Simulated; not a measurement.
Run report: SnO, single-point calculation

The run: single-point calculation of SnO (slab, 8 atoms in the cell). Method and program: DFT PBE+D3(BJ), scalar-relativistic, plane waves, PAW, PAW set soft_1, no spin polarisation.

Figures and captions count atoms from 1; the log counts them from 0 in places.

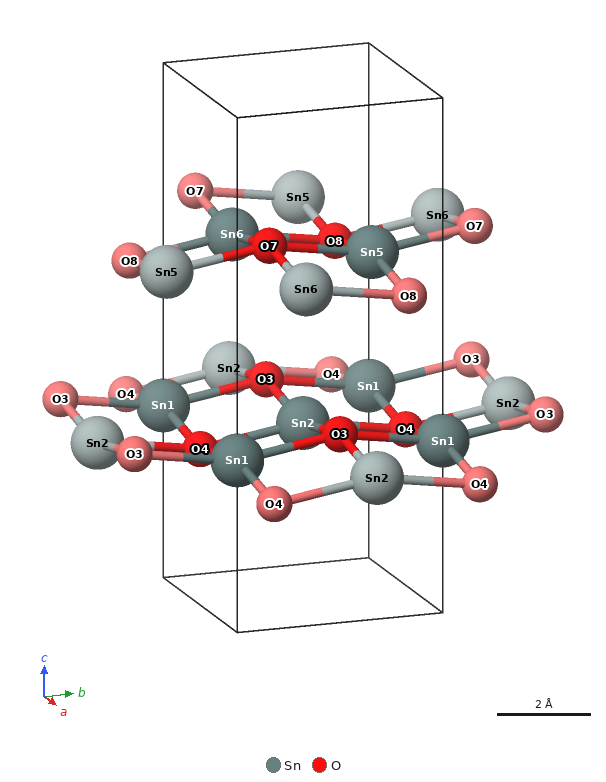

The structure as given in the input (ball-and-stick view of the cell of the calculation, with the vacuum cut short, seen slightly off an axis; neighbours outside the cell are drawn fainter; atoms are numbered from 1 in the order of the input).

**Input file**
```yaml
crystal:
  lattice:
    - [4.7229721006, 0.0, 0.0]
    - [0.0, 4.7229721006, 0.0]
    - [0.0, 0.0, 18.9549999963]
  atoms:
    - { symbol: Sn, position: [0.0, 0.0, 0.2565945661] }
    - { symbol: Sn, position: [0.5, 0.5, 0.2565945661] }
    - { symbol: O, position: [0.0, 0.5, 0.2757847533] }
    - { symbol: O, position: [0.5, 0.0, 0.2374043788] }
    - { symbol: Sn, position: [-0.4, 0.8, 0.4585201793] }
    - { symbol: Sn, position: [0.1, 1.3, 0.4585201793] }
    - { symbol: O, position: [-0.4, 1.3, 0.4777103666] }
    - { symbol: O, position: [0.1, 0.8, 0.4393299921] }
basis:
  ecutwfc: 420
kpoints:
  mp_grid: { grid: [7, 7, 1] }
hamiltonian:
  xc: pbe
  pseudopotentials: { kind: paw, paw: { folder: soft_1 } }
  dispersion: d3bj
scf:
  occupations: { method: gaussian, width: 0.05 }
output:
  forces: true
  eigenvalues: true
  write_density: true
  write_potential: true
  elf: true
  volumetric_format: npy
efield:
  axis: 3
  dipole_correction: true
  ramp_width: 0.04
```

Run on 1 thread of Arm Neoverse V1, 24 GiB of memory available, shared host.

Run as:
```bash
dft run input.yaml --threads 1 --pin off --max-ram 3072MiB --backend cpu --events-out ev --progress --plain --runs-dir out
```

**What the program printed**
```
Engine: dft, aarch64-unknown-linux-gnu
Pseudopotentials: kind: paw
Pseudopotential: Sn, paw, valence charge 14, recommended cutoff 420 eV (normal), [file]
Pseudopotential: O, paw, valence charge 6, recommended cutoff 420 eV (normal), [file]
Functional definition: PBE
  parameter kappa = 0.804
  parameter beta = 0.06672455060314922
  exchange = pbe_x(kappa = kappa, mu = beta*pi^2/3)
  correlation = pbe_c(beta = beta)
Crystal: 8 atoms, lattice volume = 422.819 Å³
Basis set: ecut = 420 eV, 8295 PW (Γ), exchange–correlation on 64×64×256 points (8 copies of the dense FFT grid, shifted against one another)
Bands: 48, of which v1, the nominal top of the filled ones, is band 40 counted from 1 (39 counted from 0)
Symmetry: 1 space group operations
k-points: 25 of 49 (time reversal used)
Non-local potential: Sn, projectors of the file, l = 0: 2, l = 1: 2, l = 2: 2, l = 3: 1
Non-local potential: O, projectors of the file, l = 0: 2, l = 1: 2, l = 2: 1
PAW form: soft (Blöchl's): semilocal exchange-correlation on the pseudo side does not see the compensation charge
PAW one-centre angular grid: Sn, 590 points (default); XC on 64 Gauss nodes
PAW one-centre angular grid: O, 110 points (default); XC on 64 Gauss nodes
Initial density: superposition of atomic densities (neutral atoms: chi_scale 0, normalization atom)
Initial wavefunctions: pseudopotential atomic-orbital guess
Functional: x = pbe(κ = 0.804, μ = 0.2195149727645171), c = pbe(β = 0.06672455060314922)
SCF iter   1: F=—  HF=-26372.813595 eV  |F-HF|=—  |Δ(HF+E_count)|=         —  Δρ=8.64e-2  dr2=4.04e1  ethr=3.10e-3  p=-0.000 e·Å  D=-1.49e-6 V/Å  ΔV_dip=0.00 eV  dr2_dipole=3.39e-9  V_vac-E_F(+/−)=5.86/5.86 eV  ⟨swp⟩=7.5  Hψ=4676  notcnv=0  defer=3
efield: sawtooth ramp at fractional position 0.8376 (placed from the atoms, in the widest stretch of the axis that holds none; the zero of the levels goes with the place), width 0.0400; the density the first Hamiltonian is built on has a dipole p = -0.000 e·Å; the dipole correction subtracts the counter field D = -1.49e-6 V/Å, which shifts the + side's vacuum level by +0.00 eV against the − side's; the planar-averaged density in the ramp window peaks in size at 1.7e-6 e/Å³
preconditioner: auto → Resta (q_TF=auto, 2.067 Å⁻¹)  ε∞=1.9  [insulator: Δε(μ)=1.362 eV  Ē_g=17.057 eV  σ=0.050 eV  W_gap=1.00  n_scr=68 (ndim 8)  ℏωp=16.2 eV  f_vac=0.570  D(μ)=0.00/eV (n_scr^D=0)  ε∞_Penn≈1.9  vacuum switching on, ρ_ref=2.1e-2 e/Å³]
SCF iter   2: F=—  HF=-26367.505203 eV  |F-HF|=—  |Δ(HF+E_count)|=    5.31e0  Δρ=8.88e-2  dr2=2.62e1  ethr=3.10e-3  p=-0.000 e·Å  D=-4.37e-5 V/Å  ΔV_dip=0.00 eV  dr2_dipole=5.55e-7  V_vac-E_F(+/−)=3.05/3.05 eV  ⟨swp⟩=4.3  Hψ=2866  notcnv=0  defer=94
preconditioner: auto → LDOS  [insulator: Δε(μ)=0.135 eV  Ē_g=16.585 eV  σ=0.050 eV  W_gap=0.94  n_scr=68 (ndim 8)  ℏωp=16.2 eV  f_vac=0.583  D(μ)=0.48/eV (n_scr^D=2)  ε∞_Penn≈1.9  β→1.0]
SCF iter   3: F=—  HF=-26363.175056 eV  |F-HF|=—  |Δ(HF+E_count)|=    4.33e0  Δρ=1.39e-2  dr2=1.60e0  ethr=3.10e-3  p=-0.000 e·Å  D=-4.24e-5 V/Å  ΔV_dip=0.00 eV  dr2_dipole=4.03e-7  V_vac-E_F(+/−)=3.98/3.98 eV  ⟨swp⟩=3.9  Hψ=2381  notcnv=0  defer=77
SCF iter   4: F=—  HF=-26363.099093 eV  |F-HF|=—  |Δ(HF+E_count)|=   7.60e-2  Δρ=1.43e-2  dr2=1.40e0  ethr=2.00e-3  p=-0.000 e·Å  D=-8.67e-5 V/Å  ΔV_dip=0.00 eV  dr2_dipole=5.38e-7  V_vac-E_F(+/−)=2.91/2.91 eV  ⟨swp⟩=3.0  Hψ=1944  notcnv=0  defer=84
SCF iter   5: F=—  HF=-26362.943070 eV  |F-HF|=—  |Δ(HF+E_count)|=   1.56e-1  Δρ=9.13e-3  dr2=5.53e-1  ethr=1.74e-3  p=-0.000 e·Å  D=-4.88e-5 V/Å  ΔV_dip=0.00 eV  dr2_dipole=1.11e-8  V_vac-E_F(+/−)=3.09/3.09 eV  ⟨swp⟩=1.2  Hψ=1127  notcnv=0  defer=84
SCF iter   6: F=—  HF=-26362.855347 eV  |F-HF|=—  |Δ(HF+E_count)|=   8.77e-2  Δρ=3.21e-3  dr2=6.87e-2  ethr=6.92e-4  p=-0.000 e·Å  D=-3.13e-5 V/Å  ΔV_dip=0.00 eV  dr2_dipole=2.72e-10  V_vac-E_F(+/−)=3.26/3.26 eV  ⟨swp⟩=2.0  Hψ=1489  notcnv=0  defer=84
SCF iter   7: F=—  HF=-26362.844263 eV  |F-HF|=—  |Δ(HF+E_count)|=   1.11e-2  Δρ=3.18e-4  dr2=7.01e-4  ethr=8.59e-5  p=-0.000 e·Å  D=-1.23e-5 V/Å  ΔV_dip=0.00 eV  dr2_dipole=5.98e-10  V_vac-E_F(+/−)=3.33/3.33 eV  ⟨swp⟩=2.2  Hψ=1546  notcnv=0  defer=82
SCF iter   8: F=—  HF=-26362.844354 eV  |F-HF|=—  |Δ(HF+E_count)|=   9.06e-5  Δρ=5.30e-5  dr2=1.11e-5  ethr=8.76e-7  p=-0.000 e·Å  D=-5.76e-6 V/Å  ΔV_dip=0.00 eV  dr2_dipole=8.07e-10  V_vac-E_F(+/−)=3.34/3.34 eV  ⟨swp⟩=2.7  Hψ=1893  notcnv=0  defer=72
SCF iter   9: F=—  HF=-26362.844335 eV  |F-HF|=—  |Δ(HF+E_count)|=   1.92e-5  Δρ=1.41e-5  dr2=1.51e-6  ethr=1.39e-8  p=-0.000 e·Å  D=-3.48e-6 V/Å  ΔV_dip=0.00 eV  dr2_dipole=1.91e-12  V_vac-E_F(+/−)=3.34/3.34 eV  ⟨swp⟩=2.6  Hψ=2166  notcnv=0  defer=72
SCF iter  10: F=—  HF=-26362.844335 eV  |F-HF|=—  |Δ(HF+E_count)|=   3.43e-7  Δρ=6.79e-6  dr2=3.78e-7  ethr=1.89e-9  p=-0.000 e·Å  D=-2.28e-6 V/Å  ΔV_dip=0.00 eV  dr2_dipole=7.43e-11  V_vac-E_F(+/−)=3.34/3.34 eV  ⟨swp⟩=2.4  Hψ=2155  notcnv=0  defer=72
SCF iter  11: F=-26362.844335 eV  HF=-26362.844335 eV  |F-HF|=2.03e-8  |Δ(HF+E_count)|=   5.88e-8  Δρ=3.02e-6  dr2=4.64e-8  ethr=1.25e-10  p=-0.000 e·Å  D=-1.56e-6 V/Å  ΔV_dip=0.00 eV  dr2_dipole=2.35e-11  V_vac-E_F(+/−)=3.34/3.34 eV  ⟨swp⟩=20.8  Hψ=10750  notcnv=0
SCF 1 converged in 11 iterations: F = -26362.844335 eV  dr2 = 4.64e-8
  greatest PAW one-centre occupation: 0.994 electrons in one spin orbital (limit 2), on the Sn atom at site 0 (counted from 0), in its partial waves of l = 2
```

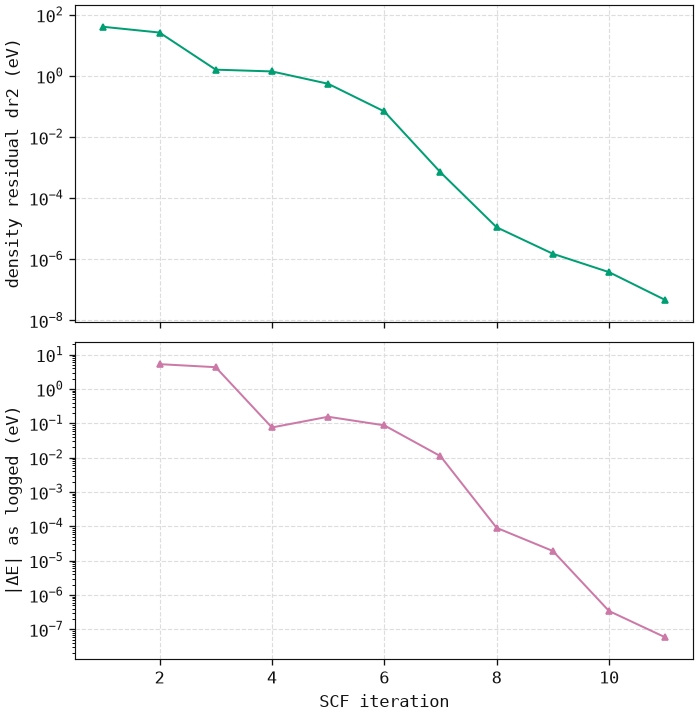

Convergence of the self-consistent field: density residual dr2 and size of the energy change against the SCF iteration. The residual falls at every step.

```
WARN: The output density's exchange-correlation potential varies sharply where the density is thin. Do not read a vacuum level from v_tot or v_xc, or from such a field of the output density. On a cell that repeats whose density bears no net charge and no dipole along the vacuum's axis use v_es (v_loc + v_h of the components); under efield.dipole_correction with no amplitude use v_es + v_field, which holds any external_charges[].barrier, or the levels of the report's work_function block, which leave it out; under a non-zero efield.amplitude the vacuum is tilted and has no level; on a cell that repeats and bears such a dipole with no correction it is tilted too, and efield.dipole_correction with no amplitude gives each side of its ramp a level where efield: is served; in a cell that repeats whose density bears a net charge (total_charge, or a fill off its count) it is curved and has none; of a slab under crystal.periodic whose density bears no net charge use v_es, which has a level on each side, short of where the two are joined; of another it falls or rises all the way out and has none; of a slab beside external_charges read slab_vacuum_level instead, which it has where they leave it neutral. The grid or the basis barely resolves most such structure, and the values can differ between equally converged runs; as a rule a tighter scf.convergence.dr2_threshold does not remove it. Where the density itself ripples (under the LDA too) a higher basis.ecutwfc lessens it. The files hold the spikes' plane waves up to the density's cutoff. Files: v_tot_of_output_density and the like, and their columns of v_z.tsv (output.write_potential); v_xc_of_output_density and the like, and their columns of v_comp_z.tsv (output.write_potential_components). Measured: with its Gaussian average of σ = 0.25 Å subtracted twice, the exchange-correlation potential is over 0.1 eV at 1 of the grid points where the equally averaged density (valence and model cores) is under 1e-3 e/Å³, and 0.103 eV at the most among them, at an averaged density of 7.3e-8 e/Å³. See output.write_potential in the manual, Limitations
SCF converged after 11 iterations
Free energy (F): -26362.844335 eV
Harris-Foulkes:  -26362.844335 eV  (|F-HF|=2.03e-8)
Internal energy: -26362.841002 eV  (E = F + TS)
E sigma→0 (E₀):  -26362.842669 eV
Entropy (-TS):   -0.003333 eV (-0.417 meV/atom)
Fermi energy:    1.152906 eV
Dipole field:    D = 0.000003 V/Å  (p = 0.000007 e·Å, saw-weighted, corrected)
Work function:   Φ+ = 3.3411 eV   Φ− = 3.3411 eV
Levels:          The Fermi level and band energies are counted from a zero that moves with the ramp; work functions are not
--- Per-component energies (eV) ---
  E_band       = -1069.895864
  E_kinetic    = 1327.158216
  E_local      = -39911.570117  (includes V_loc(G=0)·N_el)
  E_nonlocal   = 789.051035
  E_hartree    = 19428.377877
  E_xc         = -786.297383
  E_vxc        = -680.273016  (∫ρ·V_xc dr)
  E_paw        = -18117.708233  (= ΣΔE_a)
  E_vpaw       = -1451.022158  (= ΣTr[D̂ρ^β])
  E_aug_tail   = 0.004121  (compensation charges beyond the density's cutoff)
  E_efield     = 0.000000  (sawtooth field / dipole correction)
  E_vefield    = 0.000000  (∫n·V_field dr)
  E_ewald      = 10909.254405
  E_disp       = -1.110924  (pairwise vdW)
  E_smearing   = -0.003333  (= −TS)
  E_closure    = -0.000000  (closes the sum)
  Σ components = -26362.844335   (vs F -26362.844335, Δ=0.00e0)
--- Forces (eV/Å), atoms counted from 1 ---
  atom   1  Sn     0.01704834    -0.04167917     0.27666204
  atom   2  Sn     0.01465914     0.05938140     0.34154197
  atom   3  O     -0.06415158    -0.14939440    -0.22617518
  atom   4  O     -0.01238752     0.02845123     0.04929935
  atom   5  Sn    -0.01465867    -0.05938039    -0.34154154
  atom   6  Sn    -0.01704841     0.04167887    -0.27666123
  atom   7  O      0.01238775    -0.02845066    -0.04930005
  atom   8  O      0.06415065     0.14939453     0.22617502
  max |Σ_I F_I| component: 1.39e-6 eV/Å
--- Band table (eV; the first three rows and the last of 25) ---
  k-point 0: bands = ["-21.0312", "-21.0300", "-20.9919", "-20.9904", "-20.8553", "-20.8551", "-20.8383", "-20.8370", "-20.8337", "-20.8328", "-20.8092", "-20.8050", "-20.7923", "-20.7915", "-20.7896", "-20.7865", "-20.6553", "-20.6553", "-20.6196", "-20.6196", "-17.3019", "-17.2391", "-16.3140", "-16.2907", "-5.3864", "-5.0201", "-4.9307", "-4.9060", "-4.8563", "-4.8236", "-3.5792", "-3.4957", "-3.4235", "-2.9160", "-2.9034", "-2.8789", "-2.8770", "-2.6496", "-1.7604", "-1.4103", "1.6303", "2.3975", "2.9184", "3.3895", "4.0285", "4.6855", "5.2273", "5.5254"]
  k-point 1: bands = ["-21.0066", "-21.0051", "-20.9797", "-20.9775", "-20.8447", "-20.8445", "-20.8362", "-20.8353", "-20.8323", "-20.8307", "-20.8139", "-20.8098", "-20.7947", "-20.7936", "-20.7918", "-20.7889", "-20.6635", "-20.6634", "-20.6322", "-20.6321", "-17.2746", "-17.2149", "-16.3811", "-16.3587", "-5.6794", "-5.5254", "-5.3948", "-5.3225", "-4.8318", "-4.7274", "-3.4286", "-3.0022", "-2.9804", "-2.7576", "-2.6632", "-2.4863", "-2.4604", "-2.3967", "-1.7189", "-1.3684", "1.5964", "2.3909", "2.5485", "3.3131", "4.1510", "4.7738", "5.2717", "5.3506"]
  k-point 2: bands = ["-20.9492", "-20.9463", "-20.9423", "-20.9410", "-20.8322", "-20.8310", "-20.8289", "-20.8273", "-20.8231", "-20.8210", "-20.8135", "-20.8134", "-20.8009", "-20.7993", "-20.7975", "-20.7951", "-20.6915", "-20.6913", "-20.6668", "-20.6667", "-17.1852", "-17.1343", "-16.5611", "-16.5378", "-6.1984", "-6.1258", "-5.9916", "-5.8682", "-4.5580", "-4.4611", "-3.2874", "-3.2426", "-3.1612", "-2.4355", "-2.0677", "-1.9531", "-1.2839", "-1.2484", "-1.1421", "-0.9798", "1.5445", "2.0070", "2.3994", "3.0214", "4.5030", "4.5310", "4.9817", "5.1529"]
  k-point 24: bands = ["-20.9079", "-20.9055", "-20.8837", "-20.8830", "-20.8375", "-20.8363", "-20.8323", "-20.8312", "-20.8088", "-20.8079", "-20.8039", "-20.8036", "-20.7918", "-20.7905", "-20.7616", "-20.7611", "-20.7391", "-20.7379", "-20.7112", "-20.7109", "-17.0312", "-16.9946", "-16.8267", "-16.7872", "-6.7734", "-6.6809", "-6.5819", "-6.4541", "-3.8314", "-3.7627", "-3.3627", "-3.3121", "-2.6488", "-2.2027", "-2.1414", "-1.8384", "-0.4039", "-0.1568", "-0.0995", "0.1017", "1.3195", "1.8898", "2.2814", "2.6589", "3.7549", "4.0521", "4.1315", "4.5291"]
```

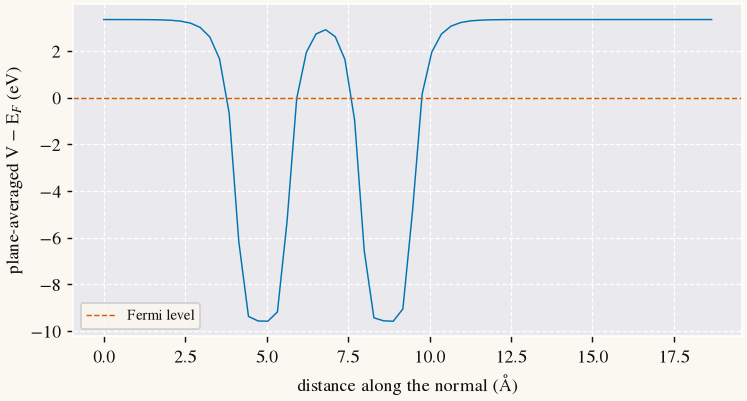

Plane average of the electrostatic potential energy of an electron across the cell, from the Fermi level. The vacuum level lies 3.34 eV above the Fermi level.

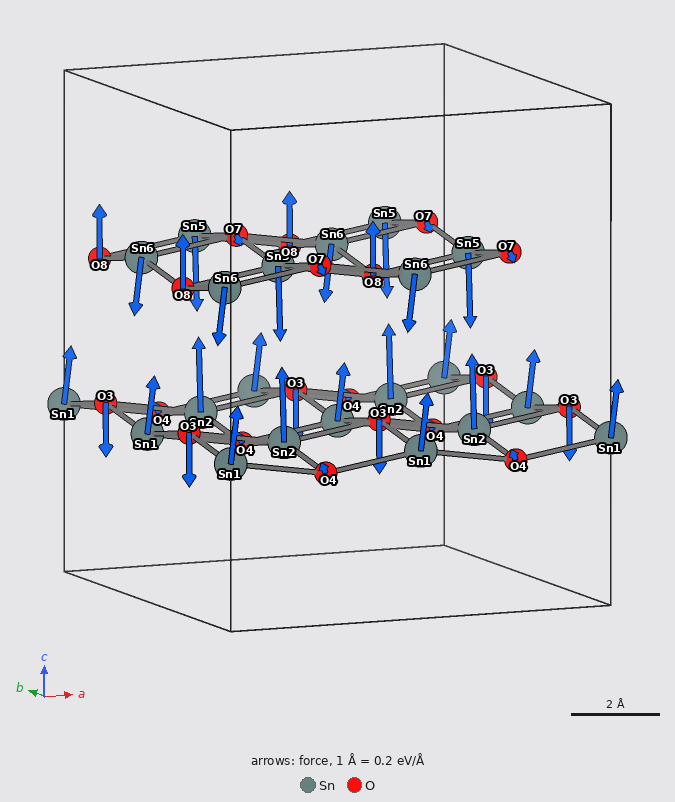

Forces on the atoms as blue arrows (ball-and-stick view of the 2 × 2 repeat of the cell, with the vacuum cut short, seen slightly off an axis; atoms are numbered from 1 in the order of the input). The largest act on Sn2, Sn5 (0.35 eV/Å); Sn1, Sn6 (0.28 eV/Å); O3, O8 (0.28 eV/Å). The geometry is not a stationary point of this energy.

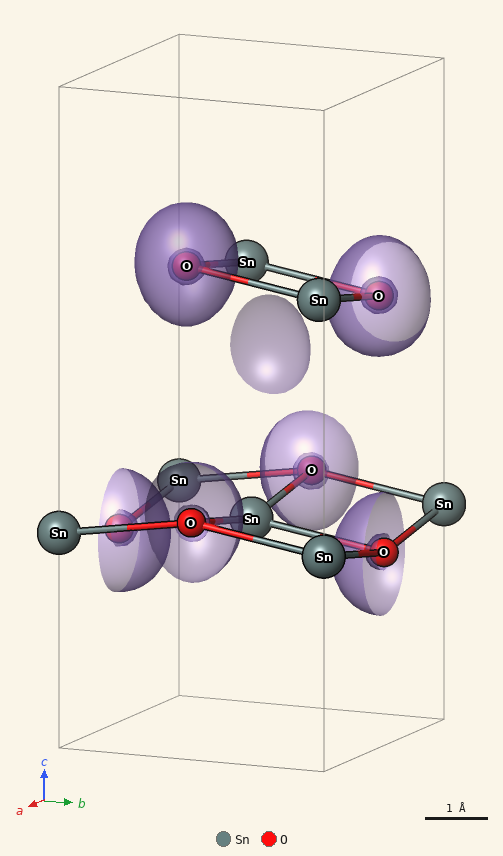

Isosurface of the ELF at 0.65 (purple), seen at an oblique angle. Core shells and regions of very low density are left out. Sticks mark near contacts. Counts are for one cell; the picture repeats the cell along the surface.  Values along the shortest contacts: Sn–O (2.39 Å): the ELF is about 0.20 at the midpoint; a polar contact without a shared pair, in a metal. Core electrons are frozen (PAW), so the fields are smoothed inside the atomic spheres.

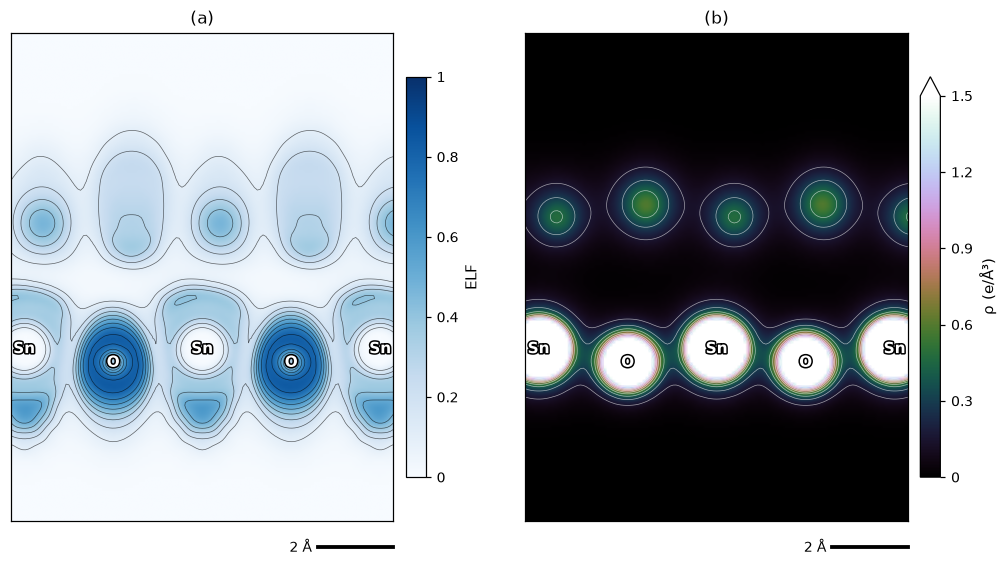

(a) electron localisation function; (b) valence charge density (pseudo) on the (010) plane of the calculation cell, a cut from vacuum to vacuum. Atoms in the plane: Sn and O. Sn–O (2.39 Å): the density is about 0.36 e/Å³ at the midpoint; the ELF is about 0.20 at the midpoint (a polar contact without a shared pair, in a metal). The density dies away to nearly zero in the vacuum.

**Results in brief**

- outcome: converged
- electrons treated: 80
- free energy: −26362.8443 eV
- work function, top face: 3.34 eV
- work function, bottom face: 3.34 eV
- Fermi energy: 1.153 eV
- gap on the k-point mesh: none (metallic)
- work function (upper face): 3.34 eV
- largest force (length of the vector): 0.347 eV/Å
- wall time: 66 s
- peak memory: 0.67 GiB

**Notes**

Warnings of the run: the exchange-correlation potential is rough where the density is thin.
